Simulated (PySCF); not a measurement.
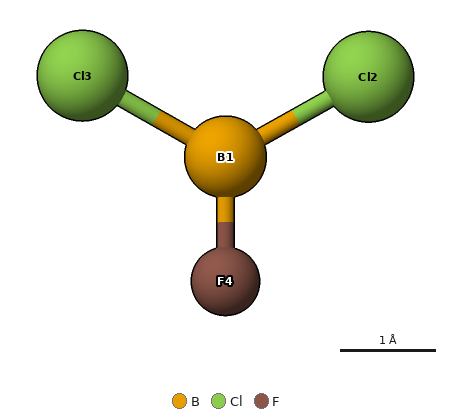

*The structure as given in the input (ball-and-stick view, seen on its broad side; atoms are numbered from 1 in the order of the input).*

## BCl2F: frequency calculation

The run: frequency calculation of BCl2F. Method and program: RKS PBE0-D4/def2-TZVP, density fitting (PySCF 2.14.0).

The geometry comes from this level: PBE0-D4/def2-TZVP.

### What the program printed
```
Vibrations: 265.45 364.56 526.33 565.15 1008.61 1346.91 cm⁻¹, zero-point energy 0.252743 eV
Total energy -28432.882710 eV, <S^2> 0.0000
```

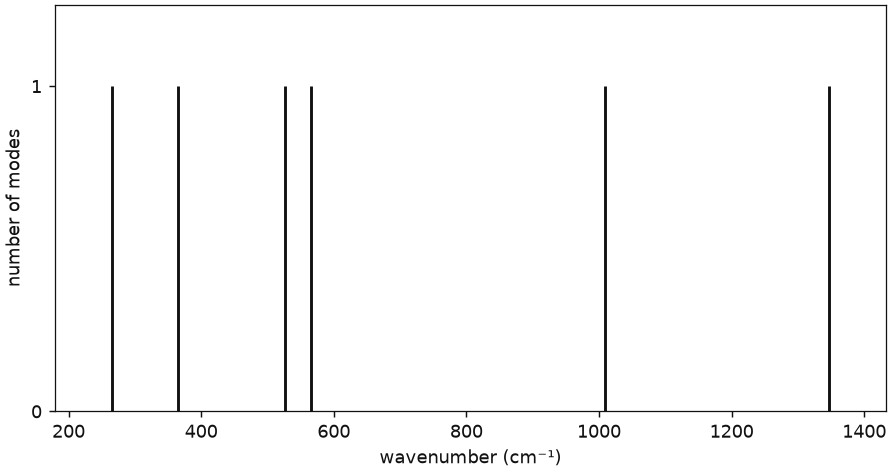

*Harmonic vibrational wavenumbers from the force constants; neighbouring modes closer than 5 cm⁻¹ are counted in one stick.*

6 modes from 265 to 1347 cm⁻¹, none imaginary.

This output came from the following input.

### Input file
```python
import json, numpy as np
from pyscf import gto, scf, dft, mp, cc
EV, BOHR = 27.211386245988, 0.529177210903
mol = gto.M(atom="""
B -0.980464 0.447492 -0.142011
Cl -1.194446 0.075441 -1.827055
Cl -0.627135 2.063570 0.393456
F -1.088165 -0.511522 0.744276
""", basis="def2-tzvp", charge=0, spin=0, max_memory=8670, verbose=0)
def mean_field(mol, dm=None):
    mf = dft.RKS(mol, xc="pbe0").density_fit()
    mf.conv_tol = 1e-9; mf.grids.level = 4
    mf.kernel(dm0=dm)
    if not mf.converged: mf = mf.newton().run(mf.mo_coeff, mf.mo_occ)
    assert mf.converged
    return mf
def d4(mol):
    from pyscf.dispersion.dftd4 import DFTD4Dispersion
    real = gto.M(atom=[(mol.atom_pure_symbol(i), mol.atom_coord(i)) for i in range(4)], unit='B', charge=mol.charge, spin=None, basis='def2-svp', verbose=0)
    r = DFTD4Dispersion(real, xc="pbe0", atm=True).get_dispersion(grad=True); return r["energy"], r["gradient"]
def energy_and_gradient(mol, dm=None):
    mf = mean_field(mol, dm); e, g = d4(mol)
    return mf, (mf.e_tot + e) * EV, (mf.nuc_grad_method().kernel()[:4] + g) * EV / BOHR
out = {}
from pyscf.hessian import thermo
mf = mean_field(mol); n = mol.natm; h = mf.Hessian().kernel(); x0 = mol.atom_coords()
for i in range(n):
    for a in range(3):
        g = []
        for s in (1, -1):
            x = x0.copy(); x[i, a] += s * 0.005; g.append(d4(mol.set_geom_(x, unit='B', inplace=False))[1])
        h[i, :, a, :] += (g[0] - g[1]) / 0.01
for i in range(n): h[i, i] -= h[i].sum(0)  # translational sum rule: the analytic Hessian lacks the grid's response
w = thermo.harmonic_analysis(mol, h, imaginary_freq=False)['freq_wavenumber']; r = w[w > 0] * 1.239842e-4; T = [298.15, 498.15, 698.15, 898.15]
print("Vibrations: " + " ".join(f"{a:.2f}" for a in w) + f" cm⁻¹, zero-point energy {r.sum() / 2:.6f} eV")
A = [r.sum() / 2 + 8.617333e-5 * t * np.log(1 - np.exp(-r / 8.617333e-5 / t)).sum() for t in T]
out.update(energy=(mf.e_tot + d4(mol)[0]) * EV, converged=True, hessian=(h.transpose(0, 2, 1, 3).reshape(3 * n, -1) * EV / BOHR**2).round(5).tolist(), temperatures=T, free_energy=A)
out['s2'] = mf.spin_square()[0]; out['nelec'] = mol.nelec
print(f"Total energy {out['energy']:.6f} eV, <S^2> {out['s2']:.4f}")
json.dump(out, open("out.json", "w"), default=float)
```

Run as:
```bash
OMP_NUM_THREADS=4 python run.py
```

### Results in brief

```json
{"quantity": "outcome", "value": "converged"}
{"quantity": "total energy", "value": "−28432.8827 eV"}
{"quantity": "hardware", "value": "4 threads of Arm Neoverse V2, 23 GiB of memory available, shared host"}
{"quantity": "wall time", "value": "61 s (CPU time 3.6 min)"}
{"quantity": "peak memory", "value": "1.8 GiB"}
```
